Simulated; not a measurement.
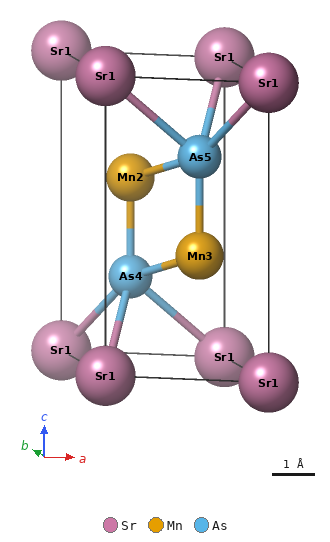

Fig. 1: The structure as given in the input (ball-and-stick view of the cell of the calculation, seen slightly off an axis; atoms are numbered from 1 in the order of the input). Near neighbours in the crystal (not all of them lie inside the picture): Sr has 6 As at 3.13 Å; Mn has 4 As at 2.42 to 2.47 Å; As has 4 Mn at 2.42 to 2.47 Å and 3 Sr at 3.13 Å.

SrMn₂As₂: geometry relaxation (part 1 of 3)

- system: SrMn₂As₂ (P-3m1, 5 atoms in the cell)
- method: DFT r2SCAN, scalar-relativistic, plane waves, PAW, spin-polarised

Figures and captions count atoms from 1; the log counts them from 0 in places.

The program's output
```
Engine: dft, x86_64-unknown-linux-gnu
Pseudopotentials: kind: paw
Pseudopotential: Sr, paw, valence charge 10, recommended cutoff 500 eV (meta_gga), Sr.paw
Pseudopotential: Mn, paw, valence charge 15, recommended cutoff 500 eV (meta_gga), Mn.paw
Pseudopotential: As, paw, valence charge 15, recommended cutoff 500 eV (meta_gga), As.paw
Functional definition: r2SCAN
  parameter k0 = 0.174
  parameter k1 = 0.065
  parameter a1 = 4.9479
  exchange = r2scan_x(k0 = k0, k1 = k1, a1 = a1)
  correlation = r2scan_c
Crystal: 5 atoms, lattice volume = 105.141 Å³
Basis set: ecut = 500 eV, 2697 PW (Γ), exchange–correlation on 120×120×216 points (64 copies of the dense FFT grid, shifted against one another)
Bands: 47, of which v1, the nominal top of the filled ones, is band 35 counted from 1 (34 counted from 0)
Symmetry: 12 space group operations
Space group: P-3m1 (ITA 164), of the structure as read, at distance tolerance 4.7e-5 Å
Magnetic group: BNS 164.85 (UNI 1315), of the structure as read, at distance tolerance 4.7e-5 Å
k-points: 100 of 864
Non-local potential: Sr, projectors of the file, l = 0: 3, l = 1: 2, l = 2: 2
Non-local potential: Mn, projectors of the file, l = 0: 3, l = 1: 2, l = 2: 3, l = 3: 1
Non-local potential: As, projectors of the file, l = 0: 2, l = 1: 2, l = 2: 3, l = 3: 1
PAW form: soft (Blöchl's): semilocal exchange-correlation on the pseudo side does not see the compensation charge
PAW frozen core: Sr, regenerated for the run's functional (the file was generated under x = pbe(κ = 0.804, μ = 0.2195149727645171), c = pbe(β = 0.06672455060314922))
PAW frozen core: Mn, regenerated for the run's functional (the file was generated under x = pbe(κ = 0.804, μ = 0.2195149727645171), c = pbe(β = 0.06672455060314922))
PAW frozen core: As, regenerated for the run's functional (the file was generated under x = pbe(κ = 0.804, μ = 0.2195149727645171), c = pbe(β = 0.06672455060314922))
PAW one-centre angular grid: Sr, 302 points (default); XC on 160 Gauss nodes
PAW one-centre angular grid: Mn, 590 points (default); XC on 160 Gauss nodes
PAW one-centre angular grid: As, 590 points (default); XC on 160 Gauss nodes
Initial density: superposition of atomic densities (chi_scale 0.1, normalization cell, long waves kept (reshape's long-wave potential 0.11 eV rms))
Starting moments: Σ|m| = 7 μB on 2 of 5 sites
Initial wavefunctions: pseudopotential atomic-orbital guess
Functional: x = r2scan, c = r2scan; τ floored in thin density (d = 2e-4 eV/Å³)
SCF iter   1: F=—  HF=-21094.581246 eV  |F-HF|=—  |Δ(HF+E_count)|=         —  Δρ=3.58e-2 (↑3.58e-2 ↓2.47e-2)  dr2=4.13e0  dr2_τ=2.93e-2  dr2_m=5.36e-1  M=7.362 μB ∫|m|=7.840 μB  β_m=1.00  ethr=3.10e-3  ⟨swp⟩=7.9  Hψ=42422  notcnv=0  defer=20
Mixer restart at iter 1: flushing history
preconditioner: auto → Kerker (q_TF=auto, 2.549 Å⁻¹)  [metal: Δε(μ)=0.003 eV  Ē_g=10.310 eV  σ=0.050 eV  W_gap=0.03  n_scr=34 (ndim 8)  ℏωp=20.5 eV  f_vac=0.000  D(μ)=6.84/eV (n_scr^D=66)]
spin=Collinear: Kerker preconditioning applied to the charge; magnetization (m = ρ↑ − ρ↓) channel mixes plain (no charge-response kernel on spin).
SCF iter   2: F=—  HF=-21094.914569 eV  |F-HF|=—  |Δ(HF+E_count)|=   3.33e-1  Δρ=1.76e-2 (↑1.76e-2 ↓1.46e-2)  dr2=2.49e0  dr2_τ=4.06e-3  dr2_m=1.62e-2  M=7.547 μB ∫|m|=8.108 μB  β_m=1.00  ethr=3.10e-3  ⟨swp⟩=2.0  Hψ=12636  notcnv=0  defer=837  κ⁻¹=1.0e0(r=1)
SCF iter   3: F=—  HF=-21095.371622 eV  |F-HF|=—  |Δ(HF+E_count)|=   4.57e-1  Δρ=9.20e-3 (↑9.20e-3 ↓8.25e-3)  dr2=7.24e-1  dr2_τ=1.62e-3  dr2_m=2.96e-3  M=7.973 μB ∫|m|=8.469 μB  β_m=1.00  ethr=3.10e-3  ⟨swp⟩=2.4  Hψ=11799  notcnv=0  defer=837  κ⁻¹=1.8e-1(r=2)
SCF iter   4: F=—  HF=-21095.582084 eV  |F-HF|=—  |Δ(HF+E_count)|=   2.10e-1  Δρ=4.38e-3 (↑4.38e-3 ↓3.73e-3)  dr2=9.66e-2  dr2_τ=3.75e-4  dr2_m=1.23e-3  M=8.437 μB ∫|m|=8.796 μB  β_m=1.00  ethr=1.03e-3  ⟨swp⟩=3.2  Hψ=15617  notcnv=0  defer=848  κ⁻¹=9.3e-3(r=3)
SCF iter   5: F=—  HF=-21095.620528 eV  |F-HF|=—  |Δ(HF+E_count)|=         —  Δρ=5.69e-3 (↑4.62e-3 ↓5.69e-3)  dr2=7.54e-2  dr2_τ=7.30e-4  dr2_m=1.48e-2  M=8.711 μB ∫|m|=8.963 μB  β_m=1.00  ethr=1.38e-4  ⟨swp⟩=2.7  Hψ=16022  notcnv=0  defer=845
Mixer restart at iter 5: flushing history
SCF iter   6: F=—  HF=-21095.628762 eV  |F-HF|=—  |Δ(HF+E_count)|=   8.23e-3  Δρ=3.10e-3 (↑2.71e-3 ↓3.10e-3)  dr2=6.00e-2  dr2_τ=2.06e-4  dr2_m=6.59e-4  M=8.744 μB ∫|m|=8.989 μB  β_m=1.00  ethr=1.08e-4  ⟨swp⟩=2.0  Hψ=10926  notcnv=0  defer=845  κ⁻¹=1.0e0(r=1)
SCF iter   7: F=—  HF=-21095.644865 eV  |F-HF|=—  |Δ(HF+E_count)|=   1.61e-2  Δρ=1.99e-3 (↑1.87e-3 ↓1.99e-3)  dr2=3.88e-2  dr2_τ=6.21e-5  dr2_m=1.45e-5  M=8.762 μB ∫|m|=9.009 μB  β_m=1.00  ethr=8.57e-5  ⟨swp⟩=2.0  Hψ=10945  notcnv=0  defer=845  κ⁻¹=1.5e-1(r=2)
SCF iter   8: F=—  HF=-21095.655880 eV  |F-HF|=—  |Δ(HF+E_count)|=   1.10e-2  Δρ=1.00e-3 (↑9.77e-4 ↓1.00e-3)  dr2=1.05e-2  dr2_τ=3.16e-5  dr2_m=2.49e-4  M=8.760 μB ∫|m|=9.029 μB  β_m=1.00  ethr=5.54e-5  ⟨swp⟩=2.0  Hψ=15772  notcnv=0  defer=845  κ⁻¹=7.7e-3(r=3)
SCF iter   9: F=—  HF=-21095.654166 eV  |F-HF|=—  |Δ(HF+E_count)|=   1.71e-3  Δρ=8.44e-4 (↑8.44e-4 ↓6.03e-4)  dr2=1.72e-3  dr2_τ=1.34e-5  dr2_m=3.77e-4  M=8.735 μB ∫|m|=9.010 μB  β_m=1.00  ethr=1.51e-5  ⟨swp⟩=2.0  Hψ=13466  notcnv=0  defer=845  κ⁻¹=9.5e-4(r=4)
SCF iter  10: F=—  HF=-21095.656931 eV  |F-HF|=—  |Δ(HF+E_count)|=   2.76e-3  Δρ=6.72e-4 (↑3.07e-4 ↓6.72e-4)  dr2=7.24e-4  dr2_τ=5.30e-6  dr2_m=1.61e-4  M=8.744 μB ∫|m|=9.005 μB  β_m=1.00  ethr=2.46e-6  ⟨swp⟩=2.0  Hψ=16656  notcnv=0  defer=845  κ⁻¹=2.6e-4(r=5)
SCF iter  11: F=—  HF=-21095.656927 eV  |F-HF|=—  |Δ(HF+E_count)|=   3.36e-6  Δρ=4.13e-4 (↑2.05e-4 ↓4.13e-4)  dr2=5.27e-4  dr2_τ=1.59e-6  dr2_m=3.26e-5  M=8.741 μB ∫|m|=9.003 μB  β_m=1.00  ethr=1.03e-6  ⟨swp⟩=1.0  Hψ=9400  notcnv=0  defer=845  κ⁻¹=2.6e-4(r=6)
SCF iter  12: F=—  HF=-21095.656765 eV  |F-HF|=—  |Δ(HF+E_count)|=   1.62e-4  Δρ=3.25e-4 (↑3.25e-4 ↓1.90e-4)  dr2=3.97e-5  dr2_τ=1.16e-6  dr2_m=5.64e-5  M=8.735 μB ∫|m|=8.996 μB  β_m=1.00  ethr=7.53e-7  ⟨swp⟩=2.0  Hψ=11993  notcnv=0  defer=845  κ⁻¹=4.4e-5(r=7)
SCF iter  13: F=—  HF=-21095.656843 eV  |F-HF|=—  |Δ(HF+E_count)|=   7.81e-5  Δρ=1.64e-4 (↑1.64e-4 ↓7.52e-5)  dr2=2.76e-5  dr2_τ=4.31e-7  dr2_m=6.47e-6  M=8.734 μB ∫|m|=8.998 μB  β_m=1.00  ethr=5.68e-8  ⟨swp⟩=2.0  Hψ=16407  notcnv=0  defer=845  κ⁻¹=3.4e-5(r=8)
SCF iter  14: F=—  HF=-21095.656882 eV  |F-HF|=—  |Δ(HF+E_count)|=   3.85e-5  Δρ=4.06e-5 (↑4.06e-5 ↓3.27e-5)  dr2=4.47e-6  dr2_τ=4.34e-8  dr2_m=2.55e-7  M=8.736 μB ∫|m|=9.000 μB  β_m=1.00  ethr=3.94e-8  ⟨swp⟩=2.0  Hψ=11983  notcnv=0  defer=845  κ⁻¹=3.5e-5(r=8)
SCF iter  15: F=—  HF=-21095.656889 eV  |F-HF|=—  |Δ(HF+E_count)|=   7.04e-6  Δρ=2.15e-5 (↑1.91e-5 ↓2.15e-5)  dr2=1.15e-6  dr2_τ=1.55e-8  dr2_m=6.18e-8  M=8.737 μB ∫|m|=9.000 μB  β_m=1.00  ethr=6.38e-9  ⟨swp⟩=2.0  Hψ=14110  notcnv=0  defer=845  κ⁻¹=8.6e-6(r=8)
SCF iter  16: F=—  HF=-21095.656891 eV  |F-HF|=—  |Δ(HF+E_count)|=   2.20e-6  Δρ=1.20e-5 (↑9.56e-6 ↓1.20e-5)  dr2=4.77e-7  dr2_τ=3.12e-9  dr2_m=1.66e-8  M=8.737 μB ∫|m|=9.000 μB  β_m=1.00  ethr=1.64e-9  ⟨swp⟩=2.0  Hψ=16391  notcnv=0  defer=845  κ⁻¹=7.1e-6(r=8)
SCF iter  17: F=—  HF=-21095.656892 eV  |F-HF|=—  |Δ(HF+E_count)|=   5.12e-7  Δρ=7.62e-6 (↑7.62e-6 ↓6.55e-6)  dr2=1.91e-7  dr2_τ=1.63e-9  dr2_m=2.75e-9  M=8.737 μB ∫|m|=9.000 μB  β_m=1.00  ethr=6.81e-10  ⟨swp⟩=2.0  Hψ=16403  notcnv=0  defer=845  κ⁻¹=5.2e-6(r=8)
SCF iter  18: F=—  HF=-21095.656892 eV  |F-HF|=—  |Δ(HF+E_count)|=   2.25e-7  Δρ=3.75e-6 (↑3.75e-6 ↓3.75e-6)  dr2=4.09e-8  dr2_τ=5.26e-10  dr2_m=9.08e-10  M=8.737 μB ∫|m|=9.000 μB  β_m=1.00  ethr=2.72e-10  ⟨swp⟩=2.0  Hψ=11759  notcnv=0  defer=845  κ⁻¹=2.6e-5(r=8)
SCF iter  19: F=-21095.656892 eV  HF=-21095.656892 eV  |F-HF|=2.64e-8  |Δ(HF+E_count)|=   1.21e-7  Δρ=3.40e-6 (↑2.40e-6 ↓3.40e-6)  dr2=2.43e-8  dr2_τ=2.39e-10  dr2_m=1.43e-9  M=8.737 μB ∫|m|=9.000 μB  ethr=5.84e-11  ⟨swp⟩=10.7  Hψ=44392  notcnv=0
SCF 1 converged in 19 iterations: F = -21095.656892 eV  dr2 = 2.43e-8
  greatest PAW one-centre occupation: 1.004 electrons in one spin orbital (limit 2), on the Mn atom at site 2 (counted from 0), in its partial waves of l = 1
relax step   1: F+E_penalty+E_count = -21095.65689165 eV  Δ(F+E_penalty+E_count) = +0.000e0 eV  max|allowed force component| = 1.423e0 eV/Å  Δτ_max = 0.0000 Å  P = +9.249 GPa  Ω = 105.141 Å³  fix = [volume]  reactions: volume +9.249 GPa  (19 SCF iters, dr2 threshold 1.00e-7 eV, accepted)
Basis set: ecut = 500 eV, 2635 PW (Γ), exchange–correlation on 120×120×216 points (64 copies of the dense FFT grid, shifted against one another)
Initial density: handed on by an earlier stage of this run
Starting moments: Σ|m| = 7 μB on 2 of 5 sites; this step starts from the density that it was given
Initial wavefunctions: those handed on with the density
iter 1 solved again at ethr=1.91e-4 eV; its pass at ethr=3.10e-3 eV (dr2=1.34e-1 eV) is discarded
SCF iter   1: F=—  HF=-21095.523355 eV  |F-HF|=—  |Δ(HF+E_count)|=         —  Δρ=1.30e-2 (↑1.30e-2 ↓9.10e-3)  dr2=1.39e-1  dr2_τ=1.51e-1  dr2_m=1.00e-1  M=9.135 μB ∫|m|=9.312 μB  β_m=1.00  ethr=1.91e-4  ⟨swp⟩=2.3  Hψ=53342  notcnv=0
preconditioner: auto → Kerker (q_TF=auto, 2.549 Å⁻¹)  [metal: Δε(μ)=0.007 eV  Ē_g=10.655 eV  σ=0.050 eV  W_gap=0.08  n_scr=34 (ndim 8)  ℏωp=20.5 eV  f_vac=0.008  D(μ)=2.11/eV (n_scr^D=10)]
spin=Collinear: Kerker preconditioning applied to the charge; magnetization (m = ρ↑ − ρ↓) channel mixes plain (no charge-response kernel on spin).
SCF iter   2: F=—  HF=-21095.878123 eV  |F-HF|=—  |Δ(HF+E_count)|=   3.55e-1  Δρ=3.73e-3 (↑3.73e-3 ↓3.58e-3)  dr2=8.71e-2  dr2_τ=1.86e-4  dr2_m=9.40e-4  M=9.226 μB ∫|m|=9.361 μB  β_m=1.00  ethr=1.91e-4  ⟨swp⟩=3.1  Hψ=21046  notcnv=0  κ⁻¹=1.0e0(r=1)
SCF iter   3: F=—  HF=-21095.888382 eV  |F-HF|=—  |Δ(HF+E_count)|=   1.03e-2  Δρ=2.79e-3 (↑2.61e-3 ↓2.79e-3)  dr2=6.90e-2  dr2_τ=7.04e-5  dr2_m=4.68e-4  M=9.269 μB ∫|m|=9.393 μB  β_m=1.00  ethr=1.24e-4  ⟨swp⟩=2.0  Hψ=11932  notcnv=0  defer=41  κ⁻¹=1.1e-2(r=2)
SCF iter   4: F=—  HF=-21095.893180 eV  |F-HF|=—  |Δ(HF+E_count)|=   4.80e-3  Δρ=1.43e-3 (↑1.43e-3 ↓1.15e-3)  dr2=2.68e-2  dr2_τ=5.15e-5  dr2_m=2.32e-4  M=9.334 μB ∫|m|=9.452 μB  β_m=1.00  ethr=9.86e-5  ⟨swp⟩=3.0  Hψ=15872  notcnv=0  defer=105  κ⁻¹=3.8e-3(r=3)
SCF iter   5: F=—  HF=-21095.888650 eV  |F-HF|=—  |Δ(HF+E_count)|=   4.53e-3  Δρ=1.25e-3 (↑1.16e-3 ↓1.25e-3)  dr2=7.31e-3  dr2_τ=5.18e-5  dr2_m=1.06e-4  M=9.315 μB ∫|m|=9.445 μB  β_m=1.00  ethr=3.83e-5  ⟨swp⟩=2.1  Hψ=12923  notcnv=0  defer=189  κ⁻¹=2.6e-3(r=4)
SCF iter   6: F=—  HF=-21095.889248 eV  |F-HF|=—  |Δ(HF+E_count)|=   5.98e-4  Δρ=4.40e-4 (↑4.40e-4 ↓4.23e-4)  dr2=1.01e-3  dr2_τ=5.85e-6  dr2_m=2.65e-5  M=9.278 μB ∫|m|=9.413 μB  β_m=1.00  ethr=1.04e-5  ⟨swp⟩=2.0  Hψ=13638  notcnv=0  defer=174  κ⁻¹=4.3e-4(r=5)
SCF iter   7: F=—  HF=-21095.891035 eV  |F-HF|=—  |Δ(HF+E_count)|=   1.79e-3  Δρ=3.93e-4 (↑2.82e-4 ↓3.93e-4)  dr2=4.81e-4  dr2_τ=3.47e-6  dr2_m=1.22e-5  M=9.277 μB ∫|m|=9.408 μB  β_m=1.00  ethr=1.45e-6  ⟨swp⟩=2.0  Hψ=16432  notcnv=0  defer=204  κ⁻¹=7.0e-5(r=6)
SCF iter   8: F=—  HF=-21095.891423 eV  |F-HF|=—  |Δ(HF+E_count)|=   3.88e-4  Δρ=2.19e-4 (↑1.59e-4 ↓2.19e-4)  dr2=1.58e-4  dr2_τ=7.43e-7  dr2_m=1.51e-5  M=9.272 μB ∫|m|=9.402 μB  β_m=1.00  ethr=6.86e-7  ⟨swp⟩=2.0  Hψ=16267  notcnv=0  defer=203  κ⁻¹=5.1e-5(r=7)
SCF iter   9: F=—  HF=-21095.891318 eV  |F-HF|=—  |Δ(HF+E_count)|=   1.05e-4  Δρ=1.30e-4 (↑1.29e-4 ↓1.30e-4)  dr2=3.16e-5  dr2_τ=8.38e-7  dr2_m=6.96e-7  M=9.261 μB ∫|m|=9.394 μB  β_m=1.00  ethr=2.25e-7  ⟨swp⟩=2.0  Hψ=16204  notcnv=0  defer=205  κ⁻¹=1.7e-5(r=8)
SCF iter  10: F=—  HF=-21095.891395 eV  |F-HF|=—  |Δ(HF+E_count)|=   7.67e-5  Δρ=9.27e-5 (↑7.22e-5 ↓9.27e-5)  dr2=1.60e-5  dr2_τ=4.29e-7  dr2_m=3.05e-7  M=9.263 μB ∫|m|=9.395 μB  β_m=1.00  ethr=4.51e-8  ⟨swp⟩=2.0  Hψ=16190  notcnv=0  defer=206  κ⁻¹=4.5e-5(r=8)
SCF iter  11: F=—  HF=-21095.891425 eV  |F-HF|=—  |Δ(HF+E_count)|=   3.03e-5  Δρ=3.31e-5 (↑2.34e-5 ↓3.31e-5)  dr2=3.03e-6  dr2_τ=3.29e-8  dr2_m=9.55e-8  M=9.265 μB ∫|m|=9.398 μB  β_m=1.00  ethr=2.28e-8  ⟨swp⟩=2.0  Hψ=16395  notcnv=0  defer=206  κ⁻¹=7.2e-6(r=8)
SCF iter  12: F=—  HF=-21095.891429 eV  |F-HF|=—  |Δ(HF+E_count)|=   3.75e-6  Δρ=2.00e-5 (↑1.59e-5 ↓2.00e-5)  dr2=1.56e-6  dr2_τ=1.00e-8  dr2_m=2.63e-8  M=9.266 μB ∫|m|=9.398 μB  β_m=1.00  ethr=4.34e-9  ⟨swp⟩=2.0  Hψ=11429  notcnv=0  defer=205  κ⁻¹=6.0e-6(r=8)
SCF iter  13: F=—  HF=-21095.891432 eV  |F-HF|=—  |Δ(HF+E_count)|=   2.82e-6  Δρ=8.09e-6 (↑6.40e-6 ↓8.09e-6)  dr2=3.59e-7  dr2_τ=9.74e-10  dr2_m=1.30e-8  M=9.267 μB ∫|m|=9.398 μB  β_m=1.00  ethr=2.22e-9  ⟨swp⟩=2.0  Hψ=16397  notcnv=0  defer=211  κ⁻¹=4.6e-6(r=8)
SCF iter  14: F=-21095.891432 eV  HF=-21095.891432 eV  |F-HF|=6.46e-9  |Δ(HF+E_count)|=   2.88e-8  Δρ=7.53e-6 (↑6.77e-6 ↓7.53e-6)  dr2=2.13e-7  dr2_τ=1.97e-9  dr2_m=2.67e-9  M=9.267 μB ∫|m|=9.399 μB  ethr=5.13e-10  ⟨swp⟩=6.0  Hψ=38871  notcnv=0
SCF 2 converged in 14 iterations: F = -21095.891432 eV  dr2 = 2.13e-7
[... from here on the iterations of each SCF are left out, up to the last one ...]
relax step   2: F+E_penalty+E_count = -21095.89143191 eV  Δ(F+E_penalty+E_count) = -2.345e-1 eV  max|allowed force component| = 2.889e-1 eV/Å  Δτ_max = 0.1185 Å  P = +9.059 GPa  Ω = 105.141 Å³  energy of the carried Pulay correction = +6.998e-17 eV  fix = [volume]  reactions: volume +9.059 GPa  (14 SCF iters, dr2 threshold 5.00e-7 eV, accepted)
preconditioner: auto → Kerker (q_TF=auto, 2.097 Å⁻¹)  [metal: Δε(μ)=0.011 eV  Ē_g=10.690 eV  σ=0.050 eV  W_gap=0.12  n_scr=22 (ndim 8)  ℏωp=20.5 eV  f_vac=0.010  D(μ)=2.60/eV (n_scr^D=22)]
spin=Collinear: Kerker preconditioning applied to the charge; magnetization (m = ρ↑ − ρ↓) channel mixes plain (no charge-response kernel on spin).
SCF 3 converged in 12 iterations: F = -21095.904018 eV  dr2 = 8.51e-8
relax step   3: F+E_penalty+E_count = -21095.90401797 eV  Δ(F+E_penalty+E_count) = -1.259e-2 eV  max|allowed force component| = 9.824e-2 eV/Å  Δτ_max = 0.0280 Å  P = +9.112 GPa  Ω = 105.141 Å³  energy of the carried Pulay correction = +2.799e-16 eV  fix = [volume]  reactions: volume +9.112 GPa  (12 SCF iters, dr2 threshold 5.00e-7 eV, accepted)
preconditioner: auto → Kerker (q_TF=auto, 2.097 Å⁻¹)  [metal: Δε(μ)=0.010 eV  Ē_g=10.697 eV  σ=0.050 eV  W_gap=0.11  n_scr=22 (ndim 8)  ℏωp=20.5 eV  f_vac=0.010  D(μ)=2.71/eV (n_scr^D=22)]
spin=Collinear: Kerker preconditioning applied to the charge; magnetization (m = ρ↑ − ρ↓) channel mixes plain (no charge-response kernel on spin).
SCF 4 converged in 9 iterations: F = -21095.905397 eV  dr2 = 3.21e-7
relax step   4: F+E_penalty+E_count = -21095.90539734 eV  Δ(F+E_penalty+E_count) = -1.379e-3 eV  max|allowed force component| = 2.299e-3 eV/Å  Δτ_max = 0.0107 Å  P = +9.102 GPa  Ω = 105.141 Å³  energy of the carried Pulay correction = +2.099e-16 eV  fix = [volume]  reactions: volume +9.102 GPa  (9 SCF iters, dr2 threshold 5.00e-7 eV, accepted)
Basis set: ecut = 500 eV, 2635 PW (Γ), exchange–correlation on 128×128×216 points (64 copies of the dense FFT grid, shifted against one another)
Initial wavefunctions: pseudopotential atomic-orbital guess (no wavefunctions were taken with the density)
iter 1 solved again at ethr=3.08e-6 eV; its pass at ethr=3.10e-3 eV (dr2=2.16e-3 eV) is discarded
```

Time and hardware: the r2SCAN fixed-volume relaxation behind this (5 atoms in its input) took 1.9 min (wall time) on 4 threads of Intel Xeon 6975P-C (Granite Rapids), with a peak memory of 1.4 GiB. Launch command: `dft run input.yaml --threads 4 --pin off --max-ram 10240MiB --backend cpu --events-out ev --progress --plain --runs-dir out`. The host was shared, so the time is rough. The program was a development build.
